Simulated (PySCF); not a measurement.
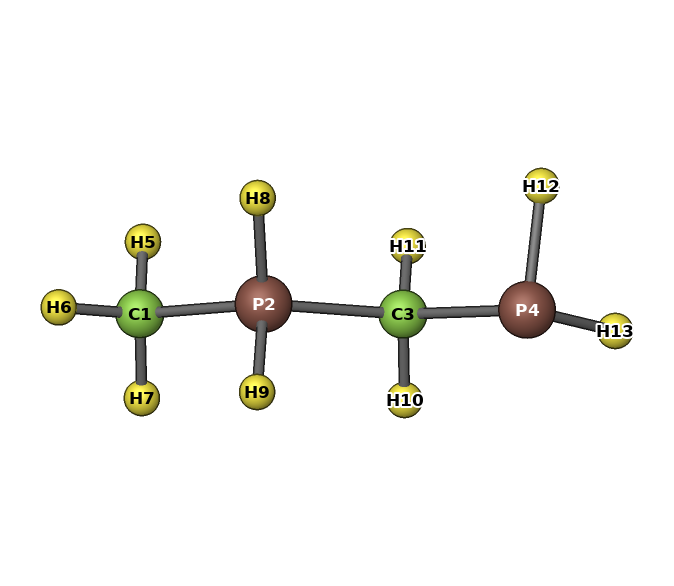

The questions are on isotropic NMR shieldings of the P atoms. Charge +1, singlet. The geometry was computed by an optimisation with PBE0-D3(BJ)/def2-SVP. No frequency run is at hand to confirm it as a minimum. Level of theory: GIAO mPW1PW91/pcSseg-2 NMR shielding, non-relativistic, gas phase (PySCF 2.14.0).

List the isotropic NMR shieldings of the P atoms.

| atom | σ (ppm) |
| --- | --- |
| P2 | 332.7 |
| P4 | 469.6 |

Cost: the mPW1PW91/pcSseg-2 NMR shielding run behind this (13 atoms in its input) took 29 s of wall time on one thread of Arm Neoverse V1, with a peak memory of 1.1 GiB. The host was shared with other jobs, which can slow a run.
